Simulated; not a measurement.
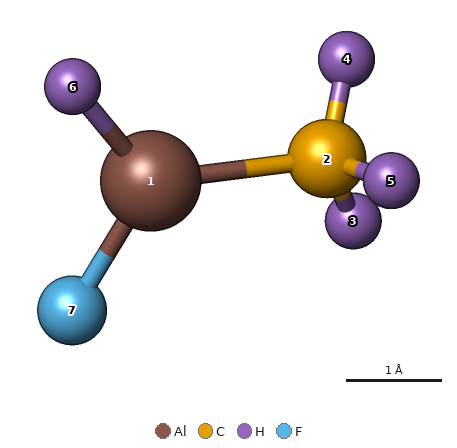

Figure 1. The structure as given in the input (ball-and-stick view, seen at a tilt; atoms are numbered from 1 in the order of the input). Sticks mark near contacts. Bond lengths as drawn: Al–C 1.95 Å, Al–F 1.67 Å, Al–H 1.58 Å and C–H 1.10 to 1.11 Å.

CH4AlF: molecular dynamics (part 1 of 5)

CH4AlF, computed with RKS B3LYP/def2-SVP.

It belongs to a series of runs on one base structure; here: dynamics from the start. Figures and captions count atoms from 1; the log counts them from 0 in places.

### The input
```yaml
crystal:
  periodic: [false, false, false]
  atoms:
    - { symbol: Al, position_ang: [0.027729, -0.00461, 0.015486] }
    - { symbol: C, position_ang: [-0.015646, -0.011124, 1.961452] }
    - { symbol: H, position_ang: [-1.001612, -0.29588, 2.362297] }
    - { symbol: H, position_ang: [0.741213, -0.695931, 2.381323] }
    - { symbol: H, position_ang: [0.221535, 0.995374, 2.351724] }
    - { symbol: H, position_ang: [1.330628, 0.011936, -0.877548] }
    - { symbol: F, position_ang: [-1.416346, 0.000236, -0.828234] }
basis:
  gaussian: { orbitals: def2-SVP }
hamiltonian:
  xc: b3lyp
md:
  timestep: 0.5
  n_steps: 250
  ensemble: nvt_langevin
  temperature: 1000.0
  initial_velocities: maxwell_boltzmann
  seed: 259849
  friction: 0.01
```

Command:
```bash
dft run input.yaml --threads 1 --pin off --max-ram 2048MiB --backend cpu --events-out ev --progress --plain --runs-dir out
```

### What the program printed
```
Engine: dft, aarch64-unknown-linux-gnu
Functional definition: B3LYP
  parameter a0 = 0.2
  parameter ax = 0.72
  parameter ac = 0.81
  exchange = (1 - a0 - ax)*slater_x + ax*b88_x + a0*exact_x
  correlation = (1 - ac)*vwn_rpa_c + ac*lyp_c
684 factors; integrals over basis functions are off by at most 4.4e-4 eV
mean field evaluation 1: about -10406.4104 eV, gradient 5.8e1 eV
mean field evaluation 2: about -10398.7839 eV, gradient 8.4e1 eV
mean field evaluation 4: about -10413.6336 eV, gradient 4.0e0 eV
mean field evaluation 8: about -10413.6683 eV, gradient 1.3e-2 eV
mean field -10413.66831107 eV, -382.6952517939 hartree, gradient 3.6e-5 eV, S^2 0.000000; 0 other end points of the search recorded, 0 dependent functions left out
the calculation of the forces begins
reference -10413.66853665 eV, -382.6952600839 hartree; 16, 16 occupied and 50, 50 virtual orbitals, 684 factors
md step     0: t =     0.00 fs  T =   857.1 K  F+E_penalty+E_count = -10413.66831107 eV  E_kin = 0.775560 eV  (21 SCF iters)
these checks for a lower state are left out or cut short: starts, cluster_reference, orbital_swaps, neighbouring_geometries, increment
684 factors; integrals over basis functions are off by at most 4.5e-4 eV
mean field evaluation 16: about -10413.6573 eV, gradient 2.5e-2 eV
mean field -10413.65734628 eV, -382.6948488455 hartree, gradient 2.5e-5 eV, S^2 0.000000; 0 other end points of the search recorded, 0 dependent functions left out
the calculation of the forces begins
reference -10413.65757151 eV, -382.6948571225 hartree; 16, 16 occupied and 50, 50 virtual orbitals, 684 factors
md step     1: t =     0.50 fs  T =   836.8 K  F+E_penalty+E_count = -10413.65734628 eV  E_kin = 0.757130 eV  (22 SCF iters)
[... from here on the SCF iterations and repeated set-up lines of each step are left out, up to the last step ...]
md step     2: t =     1.00 fs  T =   798.3 K  F+E_penalty+E_count = -10413.62842807 eV  E_kin = 0.722359 eV  (22 SCF iters)
md step     3: t =     1.50 fs  T =   787.4 K  F+E_penalty+E_count = -10413.58646026 eV  E_kin = 0.712482 eV  (22 SCF iters)
md step     4: t =     2.00 fs  T =   825.6 K  F+E_penalty+E_count = -10413.53477492 eV  E_kin = 0.747041 eV  (22 SCF iters)
md step     5: t =     2.50 fs  T =   755.6 K  F+E_penalty+E_count = -10413.47762477 eV  E_kin = 0.683686 eV  (22 SCF iters)
md step     6: t =     3.00 fs  T =   677.2 K  F+E_penalty+E_count = -10413.42422692 eV  E_kin = 0.612782 eV  (22 SCF iters)
md step     7: t =     3.50 fs  T =   646.6 K  F+E_penalty+E_count = -10413.37975921 eV  E_kin = 0.585071 eV  (22 SCF iters)
md step     8: t =     4.00 fs  T =   596.4 K  F+E_penalty+E_count = -10413.34487254 eV  E_kin = 0.539614 eV  (22 SCF iters)
md step     9: t =     4.50 fs  T =   534.6 K  F+E_penalty+E_count = -10413.32058467 eV  E_kin = 0.483678 eV  (22 SCF iters)
md step    10: t =     5.00 fs  T =   549.1 K  F+E_penalty+E_count = -10413.30340728 eV  E_kin = 0.496807 eV  (22 SCF iters)
md step    11: t =     5.50 fs  T =   560.0 K  F+E_penalty+E_count = -10413.28782109 eV  E_kin = 0.506656 eV  (22 SCF iters)
md step    12: t =     6.00 fs  T =   542.1 K  F+E_penalty+E_count = -10413.26754511 eV  E_kin = 0.490510 eV  (23 SCF iters)
md step    13: t =     6.50 fs  T =   574.2 K  F+E_penalty+E_count = -10413.23911145 eV  E_kin = 0.519576 eV  (22 SCF iters)
md step    14: t =     7.00 fs  T =   476.4 K  F+E_penalty+E_count = -10413.19857515 eV  E_kin = 0.431101 eV  (22 SCF iters)
md step    15: t =     7.50 fs  T =   406.6 K  F+E_penalty+E_count = -10413.15913403 eV  E_kin = 0.367886 eV  (22 SCF iters)
md step    16: t =     8.00 fs  T =   368.7 K  F+E_penalty+E_count = -10413.13526372 eV  E_kin = 0.333649 eV  (22 SCF iters)
md step    17: t =     8.50 fs  T =   397.7 K  F+E_penalty+E_count = -10413.13157500 eV  E_kin = 0.359838 eV  (22 SCF iters)
md step    18: t =     9.00 fs  T =   425.7 K  F+E_penalty+E_count = -10413.14238377 eV  E_kin = 0.385210 eV  (22 SCF iters)
md step    19: t =     9.50 fs  T =   476.6 K  F+E_penalty+E_count = -10413.16180883 eV  E_kin = 0.431248 eV  (22 SCF iters)
md step    20: t =    10.00 fs  T =   511.2 K  F+E_penalty+E_count = -10413.18499532 eV  E_kin = 0.462576 eV  (23 SCF iters)
md step    21: t =    10.50 fs  T =   560.7 K  F+E_penalty+E_count = -10413.20156743 eV  E_kin = 0.507342 eV  (23 SCF iters)
md step    22: t =    11.00 fs  T =   531.0 K  F+E_penalty+E_count = -10413.21026921 eV  E_kin = 0.480437 eV  (23 SCF iters)
md step    23: t =    11.50 fs  T =   556.2 K  F+E_penalty+E_count = -10413.21374572 eV  E_kin = 0.503305 eV  (22 SCF iters)
md step    24: t =    12.00 fs  T =   598.8 K  F+E_penalty+E_count = -10413.21175748 eV  E_kin = 0.541788 eV  (22 SCF iters)
md step    25: t =    12.50 fs  T =   537.2 K  F+E_penalty+E_count = -10413.20617510 eV  E_kin = 0.486063 eV  (22 SCF iters)
md step    26: t =    13.00 fs  T =   584.7 K  F+E_penalty+E_count = -10413.20362605 eV  E_kin = 0.529039 eV  (22 SCF iters)
md step    27: t =    13.50 fs  T =   563.9 K  F+E_penalty+E_count = -10413.20625828 eV  E_kin = 0.510200 eV  (22 SCF iters)
md step    28: t =    14.00 fs  T =   539.8 K  F+E_penalty+E_count = -10413.21884941 eV  E_kin = 0.488410 eV  (23 SCF iters)
md step    29: t =    14.50 fs  T =   598.0 K  F+E_penalty+E_count = -10413.23884371 eV  E_kin = 0.541124 eV  (23 SCF iters)
md step    30: t =    15.00 fs  T =   662.6 K  F+E_penalty+E_count = -10413.25552616 eV  E_kin = 0.599521 eV  (23 SCF iters)
md step    31: t =    15.50 fs  T =   688.1 K  F+E_penalty+E_count = -10413.26439928 eV  E_kin = 0.622574 eV  (23 SCF iters)
md step    32: t =    16.00 fs  T =   669.3 K  F+E_penalty+E_count = -10413.26445438 eV  E_kin = 0.605626 eV  (22 SCF iters)
md step    33: t =    16.50 fs  T =   753.0 K  F+E_penalty+E_count = -10413.25999940 eV  E_kin = 0.681335 eV  (23 SCF iters)
md step    34: t =    17.00 fs  T =   688.8 K  F+E_penalty+E_count = -10413.24859491 eV  E_kin = 0.623277 eV  (23 SCF iters)
md step    35: t =    17.50 fs  T =   667.5 K  F+E_penalty+E_count = -10413.22930230 eV  E_kin = 0.603938 eV  (23 SCF iters)
md step    36: t =    18.00 fs  T =   651.0 K  F+E_penalty+E_count = -10413.20851359 eV  E_kin = 0.589057 eV  (23 SCF iters)
md step    37: t =    18.50 fs  T =   677.6 K  F+E_penalty+E_count = -10413.18858404 eV  E_kin = 0.613067 eV  (23 SCF iters)
md step    38: t =    19.00 fs  T =   701.8 K  F+E_penalty+E_count = -10413.17282917 eV  E_kin = 0.635008 eV  (23 SCF iters)
md step    39: t =    19.50 fs  T =   707.9 K  F+E_penalty+E_count = -10413.17295597 eV  E_kin = 0.640556 eV  (23 SCF iters)
md step    40: t =    20.00 fs  T =   749.5 K  F+E_penalty+E_count = -10413.19395729 eV  E_kin = 0.678203 eV  (24 SCF iters)
md step    41: t =    20.50 fs  T =   748.0 K  F+E_penalty+E_count = -10413.23329323 eV  E_kin = 0.676771 eV  (23 SCF iters)
md step    42: t =    21.00 fs  T =   728.6 K  F+E_penalty+E_count = -10413.28342241 eV  E_kin = 0.659275 eV  (22 SCF iters)
md step    43: t =    21.50 fs  T =   808.1 K  F+E_penalty+E_count = -10413.33193992 eV  E_kin = 0.731197 eV  (22 SCF iters)
md step    44: t =    22.00 fs  T =   924.4 K  F+E_penalty+E_count = -10413.37165430 eV  E_kin = 0.836399 eV  (22 SCF iters)
md step    45: t =    22.50 fs  T =   908.6 K  F+E_penalty+E_count = -10413.39751686 eV  E_kin = 0.822138 eV  (22 SCF iters)
md step    46: t =    23.00 fs  T =   923.8 K  F+E_penalty+E_count = -10413.40985972 eV  E_kin = 0.835839 eV  (22 SCF iters)
md step    47: t =    23.50 fs  T =   997.5 K  F+E_penalty+E_count = -10413.41284443 eV  E_kin = 0.902572 eV  (22 SCF iters)
md step    48: t =    24.00 fs  T =  1053.2 K  F+E_penalty+E_count = -10413.40876159 eV  E_kin = 0.952925 eV  (22 SCF iters)
md step    49: t =    24.50 fs  T =  1050.5 K  F+E_penalty+E_count = -10413.39470245 eV  E_kin = 0.950516 eV  (23 SCF iters)
md step    50: t =    25.00 fs  T =  1036.5 K  F+E_penalty+E_count = -10413.36465045 eV  E_kin = 0.937826 eV  (23 SCF iters)
md step    51: t =    25.50 fs  T =  1010.1 K  F+E_penalty+E_count = -10413.31620018 eV  E_kin = 0.913981 eV  (22 SCF iters)
md step    52: t =    26.00 fs  T =   865.5 K  F+E_penalty+E_count = -10413.25418080 eV  E_kin = 0.783141 eV  (22 SCF iters)
md step    53: t =    26.50 fs  T =   766.7 K  F+E_penalty+E_count = -10413.18575602 eV  E_kin = 0.693693 eV  (22 SCF iters)
md step    54: t =    27.00 fs  T =   694.6 K  F+E_penalty+E_count = -10413.12314703 eV  E_kin = 0.628471 eV  (22 SCF iters)
md step    55: t =    27.50 fs  T =   633.0 K  F+E_penalty+E_count = -10413.07698866 eV  E_kin = 0.572761 eV  (22 SCF iters)
md step    56: t =    28.00 fs  T =   570.9 K  F+E_penalty+E_count = -10413.04862359 eV  E_kin = 0.516597 eV  (23 SCF iters)
md step    57: t =    28.50 fs  T =   599.5 K  F+E_penalty+E_count = -10413.03804078 eV  E_kin = 0.542463 eV  (22 SCF iters)
md step    58: t =    29.00 fs  T =   632.0 K  F+E_penalty+E_count = -10413.04153265 eV  E_kin = 0.571847 eV  (24 SCF iters)
md step    59: t =    29.50 fs  T =   642.7 K  F+E_penalty+E_count = -10413.05637105 eV  E_kin = 0.581564 eV  (24 SCF iters)
md step    60: t =    30.00 fs  T =   648.2 K  F+E_penalty+E_count = -10413.07446298 eV  E_kin = 0.586477 eV  (23 SCF iters)
md step    61: t =    30.50 fs  T =   615.5 K  F+E_penalty+E_count = -10413.09038595 eV  E_kin = 0.556943 eV  (24 SCF iters)
md step    62: t =    31.00 fs  T =   585.9 K  F+E_penalty+E_count = -10413.09891302 eV  E_kin = 0.530123 eV  (24 SCF iters)
md step    63: t =    31.50 fs  T =   581.9 K  F+E_penalty+E_count = -10413.10566264 eV  E_kin = 0.526491 eV  (23 SCF iters)
md step    64: t =    32.00 fs  T =   595.4 K  F+E_penalty+E_count = -10413.11490203 eV  E_kin = 0.538763 eV  (24 SCF iters)
md step    65: t =    32.50 fs  T =   645.2 K  F+E_penalty+E_count = -10413.12261123 eV  E_kin = 0.583816 eV  (23 SCF iters)
md step    66: t =    33.00 fs  T =   684.2 K  F+E_penalty+E_count = -10413.13820537 eV  E_kin = 0.619072 eV  (22 SCF iters)
md step    67: t =    33.50 fs  T =   766.8 K  F+E_penalty+E_count = -10413.17102063 eV  E_kin = 0.693784 eV  (22 SCF iters)
md step    68: t =    34.00 fs  T =   762.9 K  F+E_penalty+E_count = -10413.21390987 eV  E_kin = 0.690268 eV  (22 SCF iters)
md step    69: t =    34.50 fs  T =   815.7 K  F+E_penalty+E_count = -10413.25192710 eV  E_kin = 0.738035 eV  (22 SCF iters)
md step    70: t =    35.00 fs  T =   912.3 K  F+E_penalty+E_count = -10413.27183064 eV  E_kin = 0.825498 eV  (22 SCF iters)
md step    71: t =    35.50 fs  T =   879.2 K  F+E_penalty+E_count = -10413.26811653 eV  E_kin = 0.795529 eV  (22 SCF iters)
md step    72: t =    36.00 fs  T =   859.9 K  F+E_penalty+E_count = -10413.24470588 eV  E_kin = 0.778083 eV  (23 SCF iters)
md step    73: t =    36.50 fs  T =   875.7 K  F+E_penalty+E_count = -10413.21149944 eV  E_kin = 0.792373 eV  (22 SCF iters)
md step    74: t =    37.00 fs  T =   781.1 K  F+E_penalty+E_count = -10413.17876257 eV  E_kin = 0.706751 eV  (22 SCF iters)
md step    75: t =    37.50 fs  T =   815.1 K  F+E_penalty+E_count = -10413.15368103 eV  E_kin = 0.737556 eV  (22 SCF iters)
md step    76: t =    38.00 fs  T =   821.1 K  F+E_penalty+E_count = -10413.13964204 eV  E_kin = 0.742981 eV  (24 SCF iters)
md step    77: t =    38.50 fs  T =   813.5 K  F+E_penalty+E_count = -10413.14231326 eV  E_kin = 0.736102 eV  (23 SCF iters)
md step    78: t =    39.00 fs  T =   879.2 K  F+E_penalty+E_count = -10413.16064788 eV  E_kin = 0.795543 eV  (23 SCF iters)
md step    79: t =    39.50 fs  T =   870.2 K  F+E_penalty+E_count = -10413.19148388 eV  E_kin = 0.787366 eV  (22 SCF iters)
md step    80: t =    40.00 fs  T =   889.4 K  F+E_penalty+E_count = -10413.23556378 eV  E_kin = 0.804724 eV  (22 SCF iters)
md step    81: t =    40.50 fs  T =   989.7 K  F+E_penalty+E_count = -10413.28660264 eV  E_kin = 0.895481 eV  (22 SCF iters)
md step    82: t =    41.00 fs  T =   981.3 K  F+E_penalty+E_count = -10413.33473375 eV  E_kin = 0.887868 eV  (22 SCF iters)
md step    83: t =    41.50 fs  T =  1105.7 K  F+E_penalty+E_count = -10413.37480385 eV  E_kin = 1.000463 eV  (22 SCF iters)
md step    84: t =    42.00 fs  T =  1187.5 K  F+E_penalty+E_count = -10413.39887872 eV  E_kin = 1.074482 eV  (22 SCF iters)
md step    85: t =    42.50 fs  T =  1157.5 K  F+E_penalty+E_count = -10413.39508625 eV  E_kin = 1.047327 eV  (22 SCF iters)
md step    86: t =    43.00 fs  T =  1082.1 K  F+E_penalty+E_count = -10413.36647621 eV  E_kin = 0.979123 eV  (22 SCF iters)
md step    87: t =    43.50 fs  T =  1038.3 K  F+E_penalty+E_count = -10413.32124702 eV  E_kin = 0.939460 eV  (22 SCF iters)
md step    88: t =    44.00 fs  T =   968.0 K  F+E_penalty+E_count = -10413.27089862 eV  E_kin = 0.875823 eV  (22 SCF iters)
md step    89: t =    44.50 fs  T =   986.7 K  F+E_penalty+E_count = -10413.23548896 eV  E_kin = 0.892801 eV  (22 SCF iters)
md step    90: t =    45.00 fs  T =   897.6 K  F+E_penalty+E_count = -10413.22633479 eV  E_kin = 0.812165 eV  (23 SCF iters)
md step    91: t =    45.50 fs  T =   894.6 K  F+E_penalty+E_count = -10413.24238120 eV  E_kin = 0.809470 eV  (22 SCF iters)
md step    92: t =    46.00 fs  T =   927.6 K  F+E_penalty+E_count = -10413.27424382 eV  E_kin = 0.839271 eV  (22 SCF iters)
md step    93: t =    46.50 fs  T =  1011.5 K  F+E_penalty+E_count = -10413.30092797 eV  E_kin = 0.915199 eV  (22 SCF iters)
md step    94: t =    47.00 fs  T =   996.7 K  F+E_penalty+E_count = -10413.29879567 eV  E_kin = 0.901838 eV  (22 SCF iters)
md step    95: t =    47.50 fs  T =   973.9 K  F+E_penalty+E_count = -10413.26677366 eV  E_kin = 0.881174 eV  (22 SCF iters)
md step    96: t =    48.00 fs  T =   912.9 K  F+E_penalty+E_count = -10413.21233974 eV  E_kin = 0.826018 eV  (22 SCF iters)
md step    97: t =    48.50 fs  T =   820.6 K  F+E_penalty+E_count = -10413.14207503 eV  E_kin = 0.742526 eV  (22 SCF iters)
md step    98: t =    49.00 fs  T =   714.8 K  F+E_penalty+E_count = -10413.07212353 eV  E_kin = 0.646721 eV  (21 SCF iters)
md step    99: t =    49.50 fs  T =   630.9 K  F+E_penalty+E_count = -10413.01450835 eV  E_kin = 0.570862 eV  (23 SCF iters)
md step   100: t =    50.00 fs  T =   590.6 K  F+E_penalty+E_count = -10412.97791384 eV  E_kin = 0.534415 eV  (22 SCF iters)
md step   101: t =    50.50 fs  T =   551.8 K  F+E_penalty+E_count = -10412.97235913 eV  E_kin = 0.499292 eV  (23 SCF iters)
md step   102: t =    51.00 fs  T =   584.5 K  F+E_penalty+E_count = -10412.99283210 eV  E_kin = 0.528858 eV  (22 SCF iters)
md step   103: t =    51.50 fs  T =   617.5 K  F+E_penalty+E_count = -10413.03469397 eV  E_kin = 0.558762 eV  (24 SCF iters)
md step   104: t =    52.00 fs  T =   733.8 K  F+E_penalty+E_count = -10413.08873410 eV  E_kin = 0.663956 eV  (22 SCF iters)
md step   105: t =    52.50 fs  T =   746.0 K  F+E_penalty+E_count = -10413.13873689 eV  E_kin = 0.674976 eV  (22 SCF iters)
md step   106: t =    53.00 fs  T =   749.4 K  F+E_penalty+E_count = -10413.18656209 eV  E_kin = 0.678079 eV  (23 SCF iters)
md step   107: t =    53.50 fs  T =   822.3 K  F+E_penalty+E_count = -10413.22895467 eV  E_kin = 0.744050 eV  (22 SCF iters)
md step   108: t =    54.00 fs  T =   806.9 K  F+E_penalty+E_count = -10413.25012902 eV  E_kin = 0.730131 eV  (22 SCF iters)
md step   109: t =    54.50 fs  T =   836.3 K  F+E_penalty+E_count = -10413.25385094 eV  E_kin = 0.756703 eV  (22 SCF iters)
md step   110: t =    55.00 fs  T =   826.7 K  F+E_penalty+E_count = -10413.24688352 eV  E_kin = 0.747985 eV  (23 SCF iters)
md step   111: t =    55.50 fs  T =   819.6 K  F+E_penalty+E_count = -10413.22879010 eV  E_kin = 0.741617 eV  (22 SCF iters)
md step   112: t =    56.00 fs  T =   790.4 K  F+E_penalty+E_count = -10413.21746483 eV  E_kin = 0.715177 eV  (22 SCF iters)
md step   113: t =    56.50 fs  T =   835.7 K  F+E_penalty+E_count = -10413.22531339 eV  E_kin = 0.756183 eV  (22 SCF iters)
md step   114: t =    57.00 fs  T =   857.6 K  F+E_penalty+E_count = -10413.24653138 eV  E_kin = 0.775963 eV  (22 SCF iters)
md step   115: t =    57.50 fs  T =   919.1 K  F+E_penalty+E_count = -10413.28044594 eV  E_kin = 0.831614 eV  (22 SCF iters)
md step   116: t =    58.00 fs  T =  1018.0 K  F+E_penalty+E_count = -10413.32568685 eV  E_kin = 0.921125 eV  (22 SCF iters)
md step   117: t =    58.50 fs  T =  1093.6 K  F+E_penalty+E_count = -10413.37241966 eV  E_kin = 0.989517 eV  (22 SCF iters)
md step   118: t =    59.00 fs  T =  1092.6 K  F+E_penalty+E_count = -10413.39797839 eV  E_kin = 0.988637 eV  (22 SCF iters)
md step   119: t =    59.50 fs  T =  1144.2 K  F+E_penalty+E_count = -10413.39301962 eV  E_kin = 1.035323 eV  (22 SCF iters)
md step   120: t =    60.00 fs  T =  1122.4 K  F+E_penalty+E_count = -10413.35589192 eV  E_kin = 1.015598 eV  (22 SCF iters)
md step   121: t =    60.50 fs  T =  1033.6 K  F+E_penalty+E_count = -10413.29308434 eV  E_kin = 0.935248 eV  (23 SCF iters)
md step   122: t =    61.00 fs  T =   970.4 K  F+E_penalty+E_count = -10413.21983247 eV  E_kin = 0.878005 eV  (22 SCF iters)
md step   123: t =    61.50 fs  T =  1001.2 K  F+E_penalty+E_count = -10413.14798711 eV  E_kin = 0.905904 eV  (23 SCF iters)
md step   124: t =    62.00 fs  T =   909.1 K  F+E_penalty+E_count = -10413.08859974 eV  E_kin = 0.822553 eV  (22 SCF iters)
md step   125: t =    62.50 fs  T =   772.2 K  F+E_penalty+E_count = -10413.05235282 eV  E_kin = 0.698720 eV  (22 SCF iters)
md step   126: t =    63.00 fs  T =   716.2 K  F+E_penalty+E_count = -10413.04155120 eV  E_kin = 0.648000 eV  (23 SCF iters)
md step   127: t =    63.50 fs  T =   705.5 K  F+E_penalty+E_count = -10413.04749328 eV  E_kin = 0.638385 eV  (23 SCF iters)
md step   128: t =    64.00 fs  T =   782.3 K  F+E_penalty+E_count = -10413.05873365 eV  E_kin = 0.707883 eV  (23 SCF iters)
md step   129: t =    64.50 fs  T =   700.2 K  F+E_penalty+E_count = -10413.06710483 eV  E_kin = 0.633567 eV  (23 SCF iters)
md step   130: t =    65.00 fs  T =   748.3 K  F+E_penalty+E_count = -10413.07713880 eV  E_kin = 0.677051 eV  (22 SCF iters)
md step   131: t =    65.50 fs  T =   780.1 K  F+E_penalty+E_count = -10413.09178548 eV  E_kin = 0.705837 eV  (22 SCF iters)
md step   132: t =    66.00 fs  T =   793.9 K  F+E_penalty+E_count = -10413.10753151 eV  E_kin = 0.718354 eV  (22 SCF iters)
md step   133: t =    66.50 fs  T =   814.4 K  F+E_penalty+E_count = -10413.11551033 eV  E_kin = 0.736880 eV  (22 SCF iters)
md step   134: t =    67.00 fs  T =   797.9 K  F+E_penalty+E_count = -10413.10578588 eV  E_kin = 0.721978 eV  (22 SCF iters)
md step   135: t =    67.50 fs  T =   731.3 K  F+E_penalty+E_count = -10413.07175181 eV  E_kin = 0.661691 eV  (22 SCF iters)
md step   136: t =    68.00 fs  T =   663.9 K  F+E_penalty+E_count = -10413.01961709 eV  E_kin = 0.600671 eV  (22 SCF iters)
md step   137: t =    68.50 fs  T =   628.3 K  F+E_penalty+E_count = -10412.97162779 eV  E_kin = 0.568535 eV  (22 SCF iters)
md step   138: t =    69.00 fs  T =   634.0 K  F+E_penalty+E_count = -10412.95809290 eV  E_kin = 0.573680 eV  (22 SCF iters)
md step   139: t =    69.50 fs  T =   759.1 K  F+E_penalty+E_count = -10412.98470700 eV  E_kin = 0.686886 eV  (22 SCF iters)
md step   140: t =    70.00 fs  T =   764.6 K  F+E_penalty+E_count = -10413.02873263 eV  E_kin = 0.691869 eV  (22 SCF iters)
md step   141: t =    70.50 fs  T =   826.8 K  F+E_penalty+E_count = -10413.06688699 eV  E_kin = 0.748089 eV  (23 SCF iters)
```

Time and hardware: the B3LYP/def2-SVP dynamics run behind this (7 atoms in its input) needed 5.7 min (wall time) on one thread of Arm Neoverse V2, with a peak memory of 0.11 GiB. The host was shared with other jobs. The program was a development build.
